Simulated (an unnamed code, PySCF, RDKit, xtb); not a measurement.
# C5H12N2: ranking a sample of isomers

A sample of isomers of C5H12N2 is drawn. Aim: find which of them has the lowest free energy at 298.15 K, then its properties. The sample is small against all isomers, and the most stable one of this formula need not be in it.

The funnel: GFN2-xTB relaxations, single points with a density functional, relaxations at B3LYP/def2-SVP, harmonic vibrations (at GFN2-xTB), and a last energy at a higher level. All values are calculated.

### 1 Candidates

Isomers were taken from a list of plausible structures; this is a sample, not all of them. That gives 14 candidates.

| label | SMILES | spin |
| --- | --- | --- |
| c085 | C[C@]1(N)CCNC1 | singlet |
| c106 | CNN(C)C1CC1 | singlet |
| c314 | C[C@@H]1CCNN1C | singlet |
| c451 | CCNCCC=N | singlet |
| c462 | CN(C)CCC=N | singlet |
| c603 | C=NCCCCN | singlet |
| c689 | C=C(CN)N(C)C | singlet |
| c730 | N[C@@H]1CCCNC1 | singlet |
| c754 | C=C[C@H](CN)NC | singlet |
| c781 | CC[C@H](N)/C=N/C | singlet |
| c808 | C=CC[C@H](N)CN | singlet |
| c862 | CCNC/C=N/C | singlet |
| c895 | C=C(C)[C@H](N)CN | singlet |
| c917 | CN[C@@H]1CC[C@@H]1N | singlet |

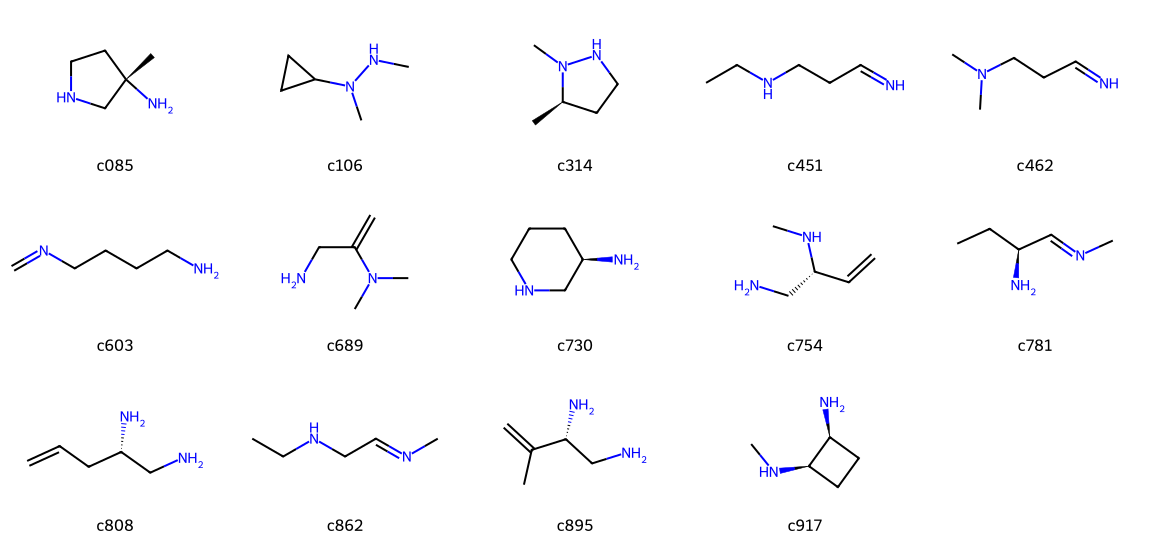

Structural formulas of the candidates.

Candidates are built by distance geometry, with a force field where one applies, in up to four conformers (letters a to d).

### 2 Search with GFN2-xTB

All 52 starts are relaxed the same way. One of them, c085b (taken from a list of plausible isomers, embedded by distance geometry and MMFF94), in full:

start.xyz

```xyz
19
c085b
C     -1.315570    -0.652715     1.471580
C     -0.027512     0.070034     1.016664
C      0.287321    -0.254575    -0.444963
C      1.019062    -1.582926    -0.374200
C      1.247570    -0.465833     1.687621
N     -0.244208     1.498906     1.185868
N      1.570685    -1.763070     0.981717
H     -2.170332    -0.310911     0.959183
H     -1.453095    -0.494696     2.543985
H     -1.222713    -1.726222     1.335626
H     -0.997703     1.828366     0.669344
H     -0.401724     1.702115     2.141780
H     -0.609402    -0.326614    -1.069093
H      0.926893     0.498401    -0.870117
H      1.870422    -1.578675    -1.106372
H      0.383984    -2.422306    -0.635452
H      1.056426    -2.516984     1.425521
H      1.076218    -0.657698     2.758608
H      2.084768     0.221776     1.582378
```

Command:

```bash
$ xtb start.xyz --gfn 2 --opt
```

What it wrote, cut to the lines that bear on the results:

```text
* xtb version 6.7.1
[...]
          :  # basis functions                  40          :
[...]
          :  # electrons                        42          :
[...]
          :  Hamiltonian                  GFN2-xTB          :
[...]
          :  net charge                          0          :
          :  unpaired electrons                  0          :
[...]
   *** convergence criteria satisfied after 10 iterations ***
[...]
   *** GEOMETRY OPTIMIZATION CONVERGED AFTER 24 ITERATIONS ***
[...]
   *** convergence criteria satisfied after 3 iterations ***
[...]
         ::                     SUMMARY                     ::
         :::::::::::::::::::::::::::::::::::::::::::::::::::::
         :: total energy             -22.663338609555 Eh    ::
         :: gradient norm              0.000602362901 Eh/a0 ::
         :: HOMO-LUMO gap             10.444837032335 eV    ::
         ::.................................................::
         :: SCC energy               -22.950893558002 Eh    ::
         :: -> isotropic ES            0.020868601329 Eh    ::
         :: -> anisotropic ES          0.006526730919 Eh    ::
         :: -> anisotropic XC          0.018686553582 Eh    ::
         :: -> dispersion             -0.012986890970 Eh    ::
         :: repulsion energy           0.287554948447 Eh    ::
         :: add. restraining           0.000000000000 Eh    ::
         :: total charge               0.000000000000 e     ::
         :::::::::::::::::::::::::::::::::::::::::::::::::::::
[...]
        21        2.0000           -0.3558388              -9.6829 (HOMO)
        22                          0.0280019               0.7620 (LUMO)
[...]
          | TOTAL ENERGY              -22.663338609555 Eh   |
          | GRADIENT NORM               0.000602362901 Eh/α |
          | HOMO-LUMO GAP              10.444837032335 eV   |
           -------------------------------------------------
[...]
```

### 3 What the search left

52 of the 52 relaxations converged; 2 ended on a minimum already found. 50 distinct structures remain, the lowest 22 here:

| label | start | SMILES after | spin | energy (kcal/mol) |
| --- | --- | --- | --- | --- |
| c730b | drawn | N[C@@H]1CCCNC1 | singlet | 0.0 |
| c730c | drawn | N[C@@H]1CCCNC1 | singlet | 0.3 |
| c730a | drawn | N[C@@H]1CCCNC1 | singlet | 0.7 |
| c085b | drawn | C[C@]1(N)CCNC1 | singlet | 0.7 |
| c085a | drawn | C[C@]1(N)CCNC1 | singlet | 1.9 |
| c730d | drawn | N[C@@H]1CCCNC1 | singlet | 6.4 |
| c314c | drawn | C[C@@H]1CCNN1C | singlet | 10.4 |
| c314b | drawn | C[C@@H]1CCNN1C | singlet | 10.6 |
| c314a | drawn | C[C@@H]1CCNN1C | singlet | 12.2 |
| c917d | drawn | CN[C@@H]1CC[C@@H]1N | singlet | 17.6 |
| c862c | drawn | CCNC/C=N/C | singlet | 17.9 |
| c917b | drawn | CN[C@@H]1CC[C@@H]1N | singlet | 18.1 |
| c917c | drawn | CN[C@@H]1CC[C@@H]1N | singlet | 18.1 |
| c781b | drawn | CC[C@H](N)/C=N/C | singlet | 18.4 |
| c917a | drawn | CN[C@@H]1CC[C@@H]1N | singlet | 18.4 |
| c781a | drawn | CC[C@H](N)/C=N/C | singlet | 18.4 |
| c862b | drawn | CCNC/C=N/C | singlet | 19.2 |
| c862a | drawn | CCNC/C=N/C | singlet | 19.5 |
| c781d | drawn | CC[C@H](N)/C=N/C | singlet | 20.2 |
| c862d | drawn | CCNC/C=N/C | singlet | 20.2 |
| c781c | drawn | CC[C@H](N)/C=N/C | singlet | 20.5 |
| c462d | drawn | CN(C)CCC=N | singlet | 22.3 |

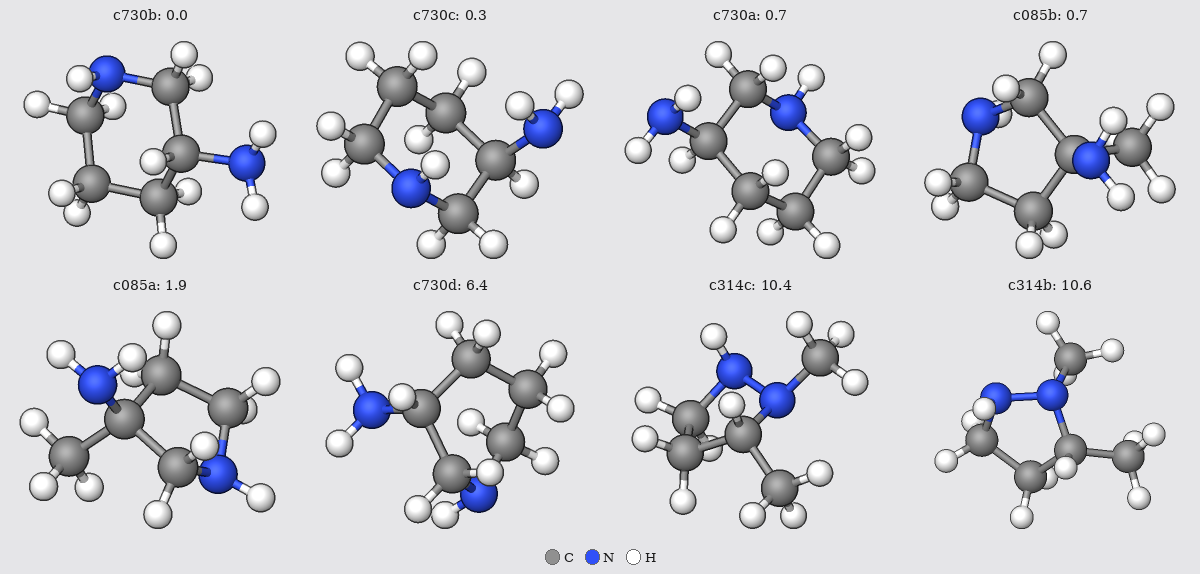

The 8 lowest minima that did not fall apart, with their GFN2-xTB energies in kcal/mol.

### 4 Second filter: single points

A choice of the minima (the low ones first, few conformers of a pattern, up to a cap) and the lowest that fell apart get a single point at r2SCAN-D4/def2-SVP on the tight-binding geometry, and one at HF/STO-3G for comparison. The lowest singlets are also tried as triplets at the same geometry (label ending in t). Within 30 kcal/mol but not screened, among others: c730a, c730d, c314a, c917c, c917a, c862a, c781d, c862d, c781c, c462b and 9 more. The first, c730b:

input.yaml

```yaml
crystal:
  periodic: [false, false, false]
  atoms:
    - {symbol: C, position_ang: [0.311443, -1.718328, 1.700870]}
    - {symbol: C, position_ang: [0.324517, -0.204874, 1.468817]}
    - {symbol: C, position_ang: [1.456253, 0.183142, 0.520568]}
    - {symbol: C, position_ang: [1.340312, -0.618478, -0.780753]}
    - {symbol: C, position_ang: [0.250555, -2.434352, 0.340530]}
    - {symbol: "N", position_ang: [-0.864571, -2.073677, 2.477994]}
    - {symbol: N, position_ang: [1.320562, -2.052647, -0.559422]}
    - {symbol: H, position_ang: [-0.843854, -1.617172, 3.383618]}
    - {symbol: H, position_ang: [-0.900074, -3.075331, 2.632917]}
    - {symbol: H, position_ang: [1.259106, -2.006324, 2.201987]}
    - {symbol: H, position_ang: [0.433377, 0.315599, 2.423631]}
    - {symbol: H, position_ang: [-0.637072, 0.079454, 1.037996]}
    - {symbol: H, position_ang: [1.417702, 1.252220, 0.305905]}
    - {symbol: H, position_ang: [2.419659, -0.032354, 0.992206]}
    - {symbol: H, position_ang: [2.174145, -0.387485, -1.448149]}
    - {symbol: H, position_ang: [0.408447, -0.355436, -1.289972]}
    - {symbol: H, position_ang: [2.211333, -2.341702, -0.162263]}
    - {symbol: H, position_ang: [0.290063, -3.517492, 0.484004]}
    - {symbol: H, position_ang: [-0.700858, -2.187512, -0.137687]}
basis:
  gaussian:
    orbitals: def2-SVP
hamiltonian:
  xc: r2scan
  dispersion: d4
scf:
  lower_state_search: "off"
```

Command:

```bash
$ dft run input.yaml --threads 4 --pin off --max-ram 7830MiB --events-out events.jsonl --progress --plain --runs-dir runs
```

What it wrote, cut to the lines that bear on the results:

```text
Warning: RAYON_NUM_THREADS=4 ignored (pool sized by the plan → 4); use --threads N
Functional definition: r2SCAN
  name "r2SCAN"
[...]
1830 factors; their error is unknown
[...]
mean field -8349.53860372 eV, -306.8398841661 hartree, gradient 7.8e-6 eV, S^2 0.000000; 0 other end points of the search recorded, 0 dependent functions left out
reference -8349.53861506 eV, -306.8398845830 hartree; 28, 28 occupied and 130, 130 virtual orbitals, 1830 factors
Total energy: -8349.65799229 eV, -306.8442716153 hartree
Checks for a lower state left out: stability, starts, cluster_reference, orbital_swaps, neighbouring_geometries, increment
```

It took 2.1 s on 4 threads of Arm Neoverse V1, shared host; peak memory 0.22 GiB.

Relative energies in kcal/mol, each column from its lowest structure that stays in one piece:

| label | SMILES | spin | GFN2-xTB | HF/STO-3G | r2SCAN-D4/def2-SVP |
| --- | --- | --- | --- | --- | --- |
| c730b | N[C@@H]1CCCNC1 | singlet | 0.0 | 0.0 | 0.0 |
| c730c | N[C@@H]1CCCNC1 | singlet | 0.3 | 1.0 | 0.9 |
| c085a | C[C@]1(N)CCNC1 | singlet | 1.9 | 3.6 | 4.2 |
| c085b | C[C@]1(N)CCNC1 | singlet | 0.7 | 3.3 | 4.9 |
| c781b | CC[C@H](N)/C=N/C | singlet | 18.4 | 36.1 | 14.1 |
| c781a | CC[C@H](N)/C=N/C | singlet | 18.4 | 35.9 | 14.8 |
| c862c | CCNC/C=N/C | singlet | 17.9 | 37.2 | 19.7 |
| c862b | CCNC/C=N/C | singlet | 19.2 | 38.1 | 22.3 |
| c689a | C=C(CN)N(C)C | singlet | 24.0 | 51.5 | 22.9 |
| c689b | C=C(CN)N(C)C | singlet | 24.0 | 52.8 | 23.4 |
| c917b | CN[C@@H]1CC[C@@H]1N | singlet | 18.1 | 27.2 | 24.8 |
| c314c | C[C@@H]1CCNN1C | singlet | 10.4 | 11.0 | 24.9 |
| c462d | CN(C)CCC=N | singlet | 22.3 | 43.0 | 25.0 |
| c462a | CN(C)CCC=N | singlet | 22.3 | 42.1 | 25.6 |
| c917d | CN[C@@H]1CC[C@@H]1N | singlet | 17.6 | 27.0 | 25.7 |
| c314b | C[C@@H]1CCNN1C | singlet | 10.6 | 9.9 | 26.0 |
| c730bt | N[C@@H]1CCCNC1 | triplet | – | – | 138.0 |
| c085at | C[C@]1(N)CCNC1 | triplet | – | – | 143.8 |

Measured from c730b, GFN2-xTB misplaces c314b by 15 kcal/mol against r2SCAN-D4/def2-SVP, so minima dropped on its energies alone could hide the lowest isomer.

### 5 Third filter: density-functional geometries

4 candidates are relaxed at B3LYP/def2-SVP (chosen among the lowest in one piece, one conformer a pattern). The first, c730b:

input.yaml, as its differences from that of step 4:

```diff
@@ -26,5 +26,6 @@
 hamiltonian:
-  xc: r2scan
-  dispersion: d4
+  xc: {name: B3LYP}
+relax:
+  f_tol: 0.006
 scf:
-  lower_state_search: "off"
+  lower_state_search: off
```

Command:

```bash
$ dft run input.yaml --threads 4 --pin off --max-ram 7830MiB --events-out events.jsonl --progress --plain --runs-dir runs
```

What it wrote, cut to the lines that bear on the results:

```text
Warning: RAYON_NUM_THREADS=4 ignored (pool sized by the plan → 4); use --threads N
[...]
Functional definition: B3LYP
  name "B3LYP"
[...]
1827 factors; integrals over basis functions are off by at most 5.5e-4 eV
[...]
mean field -8354.65366206 eV, -307.0278590931 hartree, gradient 1.3e-6 eV, S^2 0.000000; 0 other end points of the search recorded, 0 dependent functions left out
[...]
Atom 15 at     0.465170    -0.309474    -1.342895 Å, force     0.000176    -0.000502     0.000256 eV/Å
Atom 16 at     2.205250    -2.398566    -0.239781 Å, force    -0.000885    -0.000077    -0.000748 eV/Å
Atom 17 at     0.282160    -3.538731     0.488891 Å, force    -0.000156     0.000220    -0.000467 eV/Å
Atom 18 at    -0.732430    -2.223442    -0.124143 Å, force     0.000693     0.000005    -0.000955 eV/Å
Dipole moment:     0.245590    -0.001567     0.345015 e Å
Checks for a lower state left out: stability, starts, cluster_reference, orbital_swaps, neighbouring_geometries, increment
```

Run time: 18 s. Hardware: 4 threads of Arm Neoverse V1, shared host; peak memory 0.45 GiB.

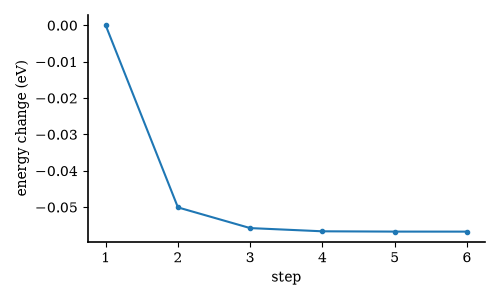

Energy along the run, all evaluated steps.

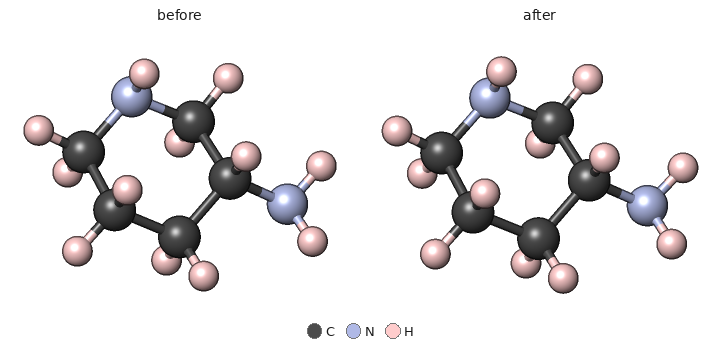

Before and after, at one scale.

After the run. Some bond lengths: C1–C2 1.534 Å, C2–C3 1.534 Å, C3–C4 1.538 Å, C1–C5 1.541 Å, C1–N6 1.459 Å, C4–N7 1.460 Å, C5–N7 1.457 Å, N6–H8 1.021 Å, N6–H9 1.021 Å, C1–H10 1.116 Å, C2–H11 1.105 Å, C2–H12 1.105 Å, C3–H13 1.104 Å, C3–H14 1.106 Å, C4–H15 1.103 Å, C4–H16 1.106 Å. Some angles: C1–C2–C3 111.6°, C2–C1–C5 109.5°, C2–C1–N6 110.2°, C5–C1–N6 109.7°, C2–C3–C4 110.6°, C3–C4–N7 113.8°, C1–C5–N7 114.3°, C4–N7–C5 112.7°, C1–C2–H11 110.0°, C1–C2–H12 107.7°.

### 6 After refinement

| label | spin | r2SCAN-D4/def2-SVP (kcal/mol) | B3LYP/def2-SVP, relaxed (kcal/mol) | time |
| --- | --- | --- | --- | --- |
| c730b | singlet | 0.0 | 0.0 | 18 s |
| c085a | singlet | 4.2 | 4.8 | 15 s |
| c781b | singlet | 14.1 | 9.5 | 53 s |
| c862c | singlet | 19.7 | 13.8 | 27 s |

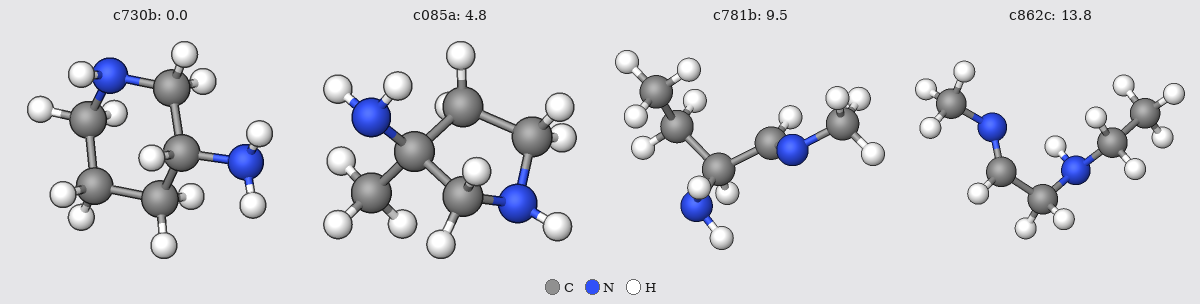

The relaxed structures, with energies at B3LYP/def2-SVP in kcal/mol.

### 7 Are they minima? Harmonic frequencies

The lowest few in one piece go on as finalists (c862c drops out). In this search the thermal terms come from GFN2-xTB at its own nearest minimum. The first, c730b:

start.xyz

```xyz
19
c730b
C      0.289932    -1.723523     1.702136
C      0.321872    -0.206226     1.475805
C      1.450276     0.197966     0.518822
C      1.371190    -0.613074    -0.785329
C      0.245671    -2.444931     0.340679
N     -0.880442    -2.090172     2.491689
N      1.306029    -2.056641    -0.579350
H     -0.868603    -1.609158     3.392036
H     -0.869680    -3.088834     2.703988
H      1.253310    -2.007981     2.188660
H      0.423457     0.318889     2.442668
H     -0.656279     0.092630     1.057484
H      1.404441     1.279250     0.301720
H      2.430016     0.015622     0.998762
H      2.229707    -0.386353    -1.439048
H      0.465170    -0.309474    -1.342895
H      2.205250    -2.398566    -0.239781
H      0.282160    -3.538731     0.488891
H     -0.732430    -2.223442    -0.124143
```

Command:

```bash
$ xtb start.xyz --gfn 2 --ohess tight
```

What it wrote, cut to the lines that bear on the results:

```text
[...]
         ::                     SUMMARY                     ::
         :::::::::::::::::::::::::::::::::::::::::::::::::::::
         :: total energy             -22.664459417101 Eh    ::
         :: gradient norm              0.000322668894 Eh/a0 ::
         :: HOMO-LUMO gap             10.218770433932 eV    ::
         ::.................................................::
         :: SCC energy               -22.951106430779 Eh    ::
         :: -> isotropic ES            0.020143270079 Eh    ::
         :: -> anisotropic ES          0.006298481079 Eh    ::
         :: -> anisotropic XC          0.018388760695 Eh    ::
         :: -> dispersion             -0.012847445442 Eh    ::
         :: repulsion energy           0.286647013678 Eh    ::
         :: add. restraining           0.000000000000 Eh    ::
         :: total charge              -0.000000000000 e     ::
         :::::::::::::::::::::::::::::::::::::::::::::::::::::
[...]
          | TOTAL ENERGY              -22.664459417101 Eh   |
          | TOTAL ENTHALPY            -22.484350903188 Eh   |
          | TOTAL FREE ENERGY         -22.522664283853 Eh   |
          | GRADIENT NORM               0.000322674861 Eh/α |
[...]
```

### 8 Zero-point energy and free-energy terms

As xtb prints them, at 298.15 K, with its own treatment of low modes:

| label | SMILES | spin | lowest mode (cm⁻¹) | zero-point (kcal/mol) | G − E (kcal/mol) |
| --- | --- | --- | --- | --- | --- |
| c730b | N[C@@H]1CCCNC1 | singlet | 146 | 108.1 | 89.0 |
| c085a | C[C@]1(N)CCNC1 | singlet | 26 | 107.1 | 87.6 |
| c781b | CC[C@H](N)/C=N/C | singlet | 67 | 104.7 | 83.5 |

### 9 The final energy

Each finalist gets a single point at CCSD(T)/def2-SVP + MP2/def2-TZVPP - MP2/def2-SVP.

c730b, CCSD(T)/def2-SVP:

input.yaml

```yaml
crystal:
  periodic: [false, false, false]
  atoms:
    - {symbol: C, position_ang: [0.289932, -1.723523, 1.702136]}
    - {symbol: C, position_ang: [0.321872, -0.206226, 1.475805]}
    - {symbol: C, position_ang: [1.450276, 0.197966, 0.518822]}
    - {symbol: C, position_ang: [1.371190, -0.613074, -0.785329]}
    - {symbol: C, position_ang: [0.245671, -2.444931, 0.340679]}
    - {symbol: "N", position_ang: [-0.880442, -2.090172, 2.491689]}
    - {symbol: N, position_ang: [1.306029, -2.056641, -0.579350]}
    - {symbol: H, position_ang: [-0.868603, -1.609158, 3.392036]}
    - {symbol: H, position_ang: [-0.869680, -3.088834, 2.703988]}
    - {symbol: H, position_ang: [1.253310, -2.007981, 2.188660]}
    - {symbol: H, position_ang: [0.423457, 0.318889, 2.442668]}
    - {symbol: H, position_ang: [-0.656279, 0.092630, 1.057484]}
    - {symbol: H, position_ang: [1.404441, 1.279250, 0.301720]}
    - {symbol: H, position_ang: [2.430016, 0.015622, 0.998762]}
    - {symbol: H, position_ang: [2.229707, -0.386353, -1.439048]}
    - {symbol: H, position_ang: [0.465170, -0.309474, -1.342895]}
    - {symbol: H, position_ang: [2.205250, -2.398566, -0.239781]}
    - {symbol: H, position_ang: [0.282160, -3.538731, 0.488891]}
    - {symbol: H, position_ang: [-0.732430, -2.223442, -0.124143]}
basis:
  gaussian:
    orbitals: def2-SVP
correlation:
  method: ccsd_t
  frozen_orbitals: {"N": 1, H: 0, C: 1}
```

Command:

```bash
$ dft run input.yaml --threads 4 --pin off --max-ram 7830MiB --events-out events.jsonl --progress --plain --runs-dir runs
```

What it wrote, cut to the lines that bear on the results:

```text
Warning: RAYON_NUM_THREADS=4 ignored (pool sized by the plan → 4); use --threads N
Functional definition: HF
  name "HF"
[...]
1645 factors; integrals over basis functions are off by at most 1.3e-3 eV
[...]
mean field -8299.25714206 eV, -304.9920745321 hartree, gradient 1.8e-6 eV, S^2 0.000000; 0 other end points of the search recorded, 0 dependent functions left out
7 core orbitals not correlated: weight in the atoms' cores, before any rotation towards them, 1.000 or more for the frozen orbitals, at most 0.000 for the correlated occupied ones
reference -8299.25714206 eV, -304.9920745321 hartree; 21, 21 occupied and 130, 130 virtual orbitals, 1645 factors
second order -28.48913847 eV of doubles, -0.00000000 eV of singles
cycle   1  -29.71333536 eV  change    -1.2e0 eV  update   1.0e-1
[...]
cycle   9  -30.55990721 eV  change    4.5e-6 eV  update   2.3e-5
perturbative correction -0.95571473 eV, -0.0351218685 hartree
Total energy: -8330.77276400 eV, -306.1502522765 hartree
```

It took 55 s on 4 threads of Arm Neoverse V1, shared host; peak memory 1.8 GiB.

(Part 1 of 2 ends here.)
